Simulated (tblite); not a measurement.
# Run report: C$_{4}$H$_{11}$NSi$_{3}$, geometry relaxation (part 1 of 3)

The run: geometry relaxation of C$_{4}$H$_{11}$NSi$_{3}$. Method and program: GFN2-xTB geometry optimisation, gas phase (tblite 0.8.0).

It belongs to a series of runs on one base structure; here: C replaced by Si.

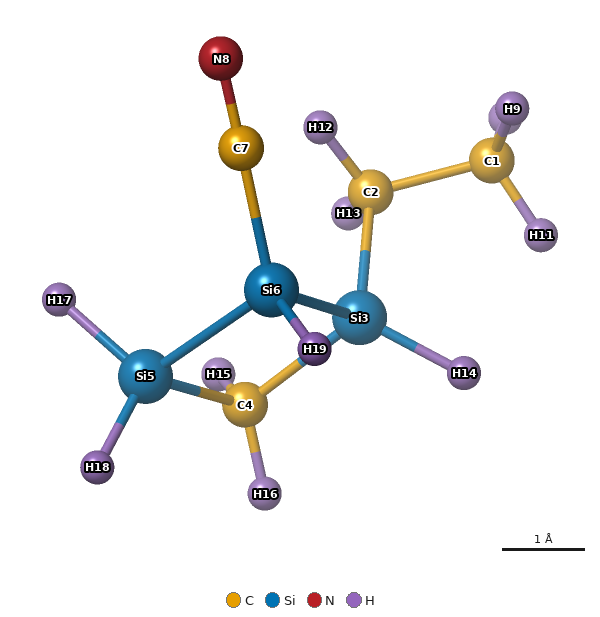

**Figure 1.** The input geometry (ball-and-stick view, seen at a tilt; atoms are numbered from 1 in the order of the input). Bond lengths as drawn: C–C 1.54 Å, C–H 1.09 to 1.12 Å, C–N 1.15 Å, C–Si 1.82 to 1.87 Å, H–Si 1.45 to 1.48 Å and Si–Si 2.23 to 2.24 Å.

The input
```
{"job": {"kind": "relax", "xc": "GFN2-xTB", "basis": "xTB"}, "charge": 0, "multiplicity": 1}
C      2.693300     0.659500    -0.417400
C      1.387400    -0.037400    -0.839200
Si     0.342600    -0.232400     0.700900
C     -0.694000    -1.783400     0.584300
Si    -2.334800    -1.011400     0.241100
Si    -1.516400     1.016000     0.670000
C     -1.621300     2.198300    -0.711200
N     -1.703000     2.945000    -1.587800
H      2.550500     1.770500    -0.432800
H      3.464700     0.346400    -1.113300
H      2.917300     0.381400     0.625300
H      0.845600     0.532400    -1.594800
H      1.691400    -1.055300    -1.196600
H      1.110100    -0.072800     1.936500
H     -0.328100    -2.388700    -0.258100
H     -0.722100    -2.391300     1.523400
H     -2.745000    -1.101900    -1.175600
H     -3.452900    -1.365700     1.087400
H     -1.895300     1.600000     1.950400
```

The first line tells a small driver script what to run in tblite; the rest is the geometry in Å.

Hardware: 1 CPU thread, shared host.

Command:
```bash
OMP_NUM_THREADS=1 python <driver script> task.json out
```

What the program printed
```
step      E/eV     max force
  0    -602.45552    2.737
  1    -602.65027    3.281
  2    -602.62632    4.852
  3    -602.80651    1.151
  4    -602.87806    0.833
  5    -602.95822    1.283
  6    -603.00198    0.682
  7    -603.02611    0.336
  8    -603.05320    0.634
  9    -603.08295    0.729
 10    -603.11703    0.528
 11    -603.14832    0.379
 12    -603.17081    0.346
 13    -603.18253    0.403
 14    -603.18998    0.299
 15    -603.19788    0.185
 16    -603.20619    0.253
 17    -603.21323    0.296
 18    -603.21818    0.197
 19    -603.22127    0.169
 20    -603.22338    0.122
 21    -603.22507    0.109
 22    -603.22658    0.101
 23    -603.22840    0.125
 24    -603.23069    0.147
 25    -603.23313    0.166
 26    -603.23524    0.124
 27    -603.23695    0.100
 28    -603.23842    0.116
 29    -603.23993    0.128
 30    -603.24165    0.104
 31    -603.24344    0.114
 32    -603.24518    0.122
 33    -603.24685    0.116
 34    -603.24849    0.118
 35    -603.25025    0.140
 36    -603.25214    0.151
 37    -603.25388    0.130
 38    -603.25535    0.098
 39    -603.25665    0.095
 40    -603.25783    0.114
 41    -603.25894    0.115
 42    -603.25998    0.090
 43    -603.26094    0.105
 44    -603.26181    0.100
 45    -603.26243    0.092
 46    -603.26303    0.057
 47    -603.26343    0.050
 48    -603.26370    0.047
 49    -603.26412    0.062
 50    -603.26455    0.066
 51    -603.26502    0.054
 52    -603.26545    0.051
 53    -603.26583    0.056
 54    -603.26612    0.042
 55    -603.26631    0.034
 56    -603.26647    0.032
 57    -603.26669    0.053
 58    -603.26700    0.068
 59    -603.26740    0.057
 60    -603.26789    0.062
 61    -603.26842    0.057
 62    -603.26897    0.072
 63    -603.26946    0.069
 64    -603.26987    0.049
 65    -603.27026    0.055
 66    -603.27077    0.084
 67    -603.27153    0.132
 68    -603.27256    0.140
 69    -603.27368    0.087
 70    -603.27472    0.070
 71    -603.27561    0.088
 72    -603.27637    0.114
 73    -603.27705    0.090
 74    -603.27766    0.062
 75    -603.27834    0.117
 76    -603.27922    0.221
 77    -603.28034    0.219
 78    -603.28173    0.093
 79    -603.28243    0.064
 80    -603.28290    0.079
 81    -603.28398    0.112
 82    -603.28522    0.093
 83    -603.28612    0.070
 84    -603.28667    0.053
 85    -603.28714    0.062
 86    -603.28775    0.061
 87    -603.28862    0.052
 88    -603.28925    0.042
 89    -603.28981    0.051
 90    -603.29035    0.065
 91    -603.29084    0.054
 92    -603.29125    0.045
 93    -603.29161    0.041
 94    -603.29196    0.050
 95    -603.29237    0.051
 96    -603.29281    0.063
 97    -603.29308    0.038
 98    -603.29331    0.039
 99    -603.29357    0.031
100    -603.29394    0.067
101    -603.29420    0.083
102    -603.29462    0.061
103    -603.29500    0.046
104    -603.29528    0.079
105    -603.29544    0.042
106    -603.29565    0.050
107    -603.29582    0.042
108    -603.29602    0.031
109    -603.29616    0.036
110    -603.29637    0.068
111    -603.29658    0.048
112    -603.29678    0.026
113    -603.29690    0.019
114    -603.29702    0.031
115    -603.29714    0.035
116    -603.29729    0.037
117    -603.29745    0.037
118    -603.29763    0.037
119    -603.29780    0.031
120    -603.29794    0.026
121    -603.29805    0.020
122    -603.29813    0.020
123    -603.29822    0.024
124    -603.29831    0.023
125    -603.29838    0.020
126    -603.29844    0.018
127    -603.29849    0.017
128    -603.29855    0.016
129    -603.29860    0.014
130    -603.29864    0.014
131    -603.29868    0.016
132    -603.29872    0.014
133    -603.29877    0.014
134    -603.29881    0.016
135    -603.29885    0.015
136    -603.29888    0.016
137    -603.29892    0.020
138    -603.29896    0.020
139    -603.29899    0.015
140    -603.29903    0.014
141    -603.29906    0.016
142    -603.29910    0.021
143    -603.29915    0.025
144    -603.29921    0.022
145    -603.29927    0.017
146    -603.29933    0.020
147    -603.29939    0.020
148    -603.29946    0.023
149    -603.29952    0.022
150    -603.29958    0.019
151    -603.29962    0.016
152    -603.29966    0.015
153    -603.29970    0.014
154    -603.29974    0.017
155    -603.29979    0.021
156    -603.29985    0.021
157    -603.29989    0.014
158    -603.29992    0.013
159    -603.29994    0.013
160    -603.29996    0.016
161    -603.29998    0.016
162    -603.29999    0.012
163    -603.30000    0.009
```

Trajectory as extended XYZ (Å, eV, eV/Å), 25 of the 164 frames kept, from step=0 to step=163
```
19
Properties=species:S:1:pos:R:3:forces:R:3 step=0 energy=-602.45552
C     2.6933    0.6595   -0.4174   -0.6800   0.7330   0.0200
C     1.3874   -0.0374   -0.8392    0.9200  -0.6590   0.2210
Si    0.3426   -0.2324    0.7009    1.3370   0.4910   0.6510
C    -0.6940   -1.7834    0.5843    0.6970  -1.7430   0.5360
Si   -2.3348   -1.0114    0.2411   -2.4410  -0.4010  -1.1710
Si   -1.5164    1.0160    0.6700   -0.3870   1.3550   0.8910
C    -1.6213    2.1983   -0.7112   -0.2400   1.1870  -0.8870
N    -1.7030    2.9450   -1.5878    0.1010  -0.4830   0.4520
H     2.5505    1.7705   -0.4328    0.3040  -0.9600  -0.0880
H     3.4647    0.3464   -1.1133    0.2970   0.3570   0.2690
H     2.9173    0.3814    0.6253    0.3760   0.0920  -0.6980
H     0.8456    0.5324   -1.5948    0.3200  -0.3210  -0.1780
H     1.6914   -1.0553   -1.1966   -0.5020   0.8560  -0.1290
H     1.1101   -0.0728    1.9365    0.1820  -0.2460   0.1480
H    -0.3281   -2.3887   -0.2581   -0.2190  -0.2780   0.5450
H    -0.7221   -2.3913    1.5234    0.2310   0.2630  -0.9210
H    -2.7450   -1.1019   -1.1756    0.0310  -0.2510   0.2010
H    -3.4529   -1.3657    1.0874   -0.2150  -0.3720   0.1590
H    -1.8953    1.6000    1.9504   -0.1110   0.3790  -0.0220
19
Properties=species:S:1:pos:R:3:forces:R:3 step=7 energy=-603.02611
C     2.7104    0.6730   -0.4406    0.1770   0.0620   0.0220
C     1.4256   -0.0515   -0.8052    0.1410  -0.0450  -0.0580
Si    0.3726   -0.2159    0.7681   -0.0100  -0.0410  -0.0360
C    -0.7190   -1.7972    0.5732   -0.0170  -0.0920   0.0660
Si   -2.4589   -1.0180    0.1970   -0.0100  -0.0510  -0.0180
Si   -1.5526    1.0747    0.7192   -0.1410   0.1010   0.0140
C    -1.6561    2.2975   -0.6954   -0.0300   0.0080   0.1400
N    -1.6946    2.9600   -1.6345    0.0130  -0.1030   0.1990
H     2.5686    1.7488   -0.4558   -0.0200   0.0570  -0.0060
H     3.5348    0.4217   -1.0963    0.0650   0.0420  -0.2610
H     3.0102    0.3923    0.5630    0.1970   0.0260   0.0970
H     0.9042    0.4752   -1.6036   -0.0770   0.1600   0.0940
H     1.6554   -1.0231   -1.2407    0.0950  -0.1680   0.1870
H     1.1853   -0.1262    2.0041   -0.0140  -0.1980  -0.1750
H    -0.3491   -2.4733   -0.2029   -0.1410   0.1690  -0.0470
H    -0.6951   -2.4161    1.4725   -0.2010   0.1640   0.0410
H    -2.7851   -1.1731   -1.2351   -0.0890  -0.1420   0.2910
H    -3.5250   -1.4603    1.1175    0.1090  -0.1240  -0.2710
H    -1.9412    1.7208    1.9882   -0.0490   0.1770  -0.2760
19
Properties=species:S:1:pos:R:3:forces:R:3 step=14 energy=-603.18998
C     2.7831    0.6863   -0.4628    0.0020   0.1110   0.0360
C     1.4920   -0.0565   -0.7734   -0.0500  -0.0320   0.0300
Si    0.3741   -0.2160    0.7589   -0.0670  -0.0330   0.1340
C    -0.7555   -1.7758    0.5788   -0.0390  -0.0370  -0.0020
Si   -2.4889   -1.0210    0.2015   -0.1070  -0.0520   0.0010
Si   -1.5962    1.0766    0.7515    0.0680   0.1260  -0.0050
C    -1.6869    2.3318   -0.6285    0.0520  -0.2920   0.0390
N    -1.6882    2.9606   -1.5881   -0.0250   0.1820  -0.0520
H     2.5891    1.7530   -0.4615    0.0160   0.1570   0.0450
H     3.5720    0.4935   -1.1830   -0.0340  -0.0700  -0.1550
H     3.1611    0.4216    0.5199    0.0890  -0.0820   0.0500
H     0.9456    0.4809   -1.5465    0.0290  -0.0120  -0.1460
H     1.6965   -1.0496   -1.1749    0.1270   0.0000   0.0220
H     1.2229   -0.2609    1.9615    0.0140  -0.0460   0.0270
H    -0.4228   -2.4575   -0.2054   -0.0050   0.0230   0.0770
H    -0.7797   -2.3723    1.4941    0.0340   0.0920  -0.0890
H    -2.8686   -1.2870   -1.1876   -0.0200   0.0390  -0.0420
H    -3.5492   -1.5925    1.0328   -0.0500  -0.0280   0.0610
H    -2.0103    1.8942    1.9053   -0.0330  -0.0460  -0.0310
19
Properties=species:S:1:pos:R:3:forces:R:3 step=20 energy=-603.22338
C     2.7986    0.7098   -0.4645   -0.0420  -0.0120  -0.0270
C     1.5065   -0.0472   -0.7566   -0.0130  -0.0250   0.0350
Si    0.3703   -0.2219    0.7709    0.0400   0.0100  -0.0270
C    -0.7815   -1.7623    0.5748    0.0590  -0.0370   0.0190
Si   -2.5240   -1.0245    0.2062    0.0230   0.0330   0.0460
Si   -1.5916    1.0743    0.7610   -0.0620  -0.0650  -0.0550
C    -1.6737    2.2817   -0.6557    0.0140  -0.0200   0.0790
N    -1.6959    2.9960   -1.5528   -0.0050   0.0680  -0.1010
H     2.6112    1.7818   -0.4392    0.0310  -0.0370   0.0460
H     3.5369    0.5045   -1.2372    0.0290   0.0990  -0.0130
H     3.2227    0.4127    0.4940    0.0060   0.0030  -0.0620
H     0.9740    0.4619   -1.5627    0.0110  -0.0570   0.0110
H     1.7528   -1.0435   -1.1332    0.0010   0.0320   0.0470
H     1.2345   -0.3150    1.9622   -0.0210  -0.0100   0.0120
H    -0.4393   -2.4511   -0.1959   -0.0230  -0.0300   0.0110
H    -0.7968   -2.3434    1.4968   -0.0080  -0.0130  -0.0170
H    -2.8987   -1.2960   -1.1844   -0.0240   0.0570  -0.0260
H    -3.5725   -1.6327    1.0333   -0.0040   0.0310   0.0310
H    -2.0431    1.9240    1.8755   -0.0130  -0.0270  -0.0090
19
Properties=species:S:1:pos:R:3:forces:R:3 step=27 energy=-603.23695
C     2.8074    0.7253   -0.4776   -0.0090   0.0030   0.0340
C     1.5198   -0.0507   -0.7434    0.0510  -0.0080  -0.0190
Si    0.3687   -0.2204    0.7766    0.0380  -0.0170  -0.0910
C    -0.7802   -1.7700    0.5763   -0.0620  -0.0230  -0.0020
Si   -2.5268   -1.0374    0.2162   -0.0260   0.0660  -0.0060
Si   -1.6094    1.0615    0.7346    0.0590  -0.0300   0.0150
C    -1.6659    2.2866   -0.6668   -0.0280   0.0340  -0.0130
N    -1.6975    3.0164   -1.5519    0.0190   0.0110  -0.0320
H     2.6195    1.7935   -0.3937   -0.0870  -0.0190   0.0190
H     3.5299    0.5762   -1.2808   -0.0770   0.0120   0.0130
H     3.2661    0.3938    0.4519    0.0470  -0.0160  -0.0140
H     0.9822    0.4180   -1.5701    0.0080  -0.0120   0.0220
H     1.7868   -1.0532   -1.0847    0.0070  -0.0160   0.0050
H     1.2227   -0.3446    1.9715   -0.0130   0.0190   0.0190
H    -0.4563   -2.4727   -0.1894    0.0500   0.0150  -0.0080
H    -0.8036   -2.3467    1.5001    0.0290  -0.0200   0.0280
H    -2.9262   -1.2506   -1.1774   -0.0110  -0.0210  -0.0110
H    -3.5798   -1.6221    1.0551    0.0210   0.0100   0.0020
H    -2.0671    1.9062    1.8463   -0.0160   0.0120   0.0370
19
Properties=species:S:1:pos:R:3:forces:R:3 step=34 energy=-603.24849
C     2.8049    0.7351   -0.4747    0.0050   0.0010  -0.0100
C     1.5413   -0.0770   -0.7356    0.0300  -0.0120  -0.0210
Si    0.3726   -0.2437    0.7634   -0.0350   0.1090   0.0280
C    -0.7873   -1.7802    0.5779   -0.0660   0.0290  -0.0380
Si   -2.5328   -1.0188    0.2181    0.0400  -0.0770  -0.0260
Si   -1.5929    1.0694    0.7158    0.0370  -0.0210   0.0290
C    -1.6738    2.3086   -0.6746    0.0360   0.0270  -0.0640
N    -1.6864    3.0320   -1.5664   -0.0090  -0.0300   0.0490
H     2.5661    1.7864   -0.3289   -0.0190  -0.0180   0.0440
H     3.4893    0.6593   -1.3199   -0.0390   0.0310   0.0140
H     3.3285    0.3741    0.4094   -0.0390   0.0120  -0.0130
H     1.0018    0.3722   -1.5715    0.0060  -0.0370  -0.0100
H     1.8321   -1.0787   -1.0551    0.0250  -0.0380  -0.0470
H     1.1944   -0.3494    1.9788    0.0380   0.0180   0.0540
H    -0.4535   -2.4807   -0.1855   -0.0400   0.0010  -0.0390
H    -0.7976   -2.3562    1.5033   -0.0460   0.0080  -0.0030
H    -2.9562   -1.2280   -1.1731    0.0240  -0.0410   0.0590
H    -3.5730   -1.6012    1.0761    0.0240   0.0200  -0.0230
H    -2.0872    1.8861    1.8351    0.0280   0.0170   0.0160
19
Properties=species:S:1:pos:R:3:forces:R:3 step=41 energy=-603.25894
C     2.7901    0.7457   -0.4716   -0.0040  -0.0080  -0.0120
C     1.5651   -0.1191   -0.7337   -0.0390   0.0180  -0.0020
Si    0.3851   -0.2452    0.7619   -0.0690  -0.0810   0.0440
C    -0.7913   -1.7759    0.5684   -0.0210   0.0260  -0.0110
Si   -2.5280   -1.0091    0.2160   -0.0120   0.0030  -0.0310
Si   -1.5763    1.0760    0.7045    0.0240   0.0150   0.0040
C    -1.6532    2.3187   -0.6860    0.0040   0.0270  -0.0280
N    -1.6814    3.0468   -1.5739    0.0100  -0.0550   0.0690
H     2.4951    1.7658   -0.2371    0.0010   0.0160   0.0070
H     3.4306    0.7689   -1.3512    0.0370   0.0370   0.0030
H     3.3723    0.3582    0.3619   -0.0120  -0.0030   0.0050
H     1.0227    0.2989   -1.5830   -0.0400  -0.0020  -0.0260
H     1.8886   -1.1150   -1.0431    0.0170  -0.0120   0.0520
H     1.1801   -0.3357    2.0033    0.0040   0.0130  -0.0510
H    -0.4742   -2.4787   -0.2009    0.0110   0.0160   0.0060
H    -0.8192   -2.3544    1.4918    0.0230  -0.0020  -0.0100
H    -2.9757   -1.2443   -1.1605    0.0180  -0.0260   0.0090
H    -3.5603   -1.5719    1.0926   -0.0100   0.0060   0.0090
H    -2.0798    1.8793    1.8333    0.0560   0.0130  -0.0360
```

The GFN2-xTB geometry optimisation behind this (19 atoms in its input) took 6.1 s of wall time on one thread of Intel Xeon at 2.5 GHz, with a peak memory of 0.18 GiB. The machine was shared, so the time is rough.
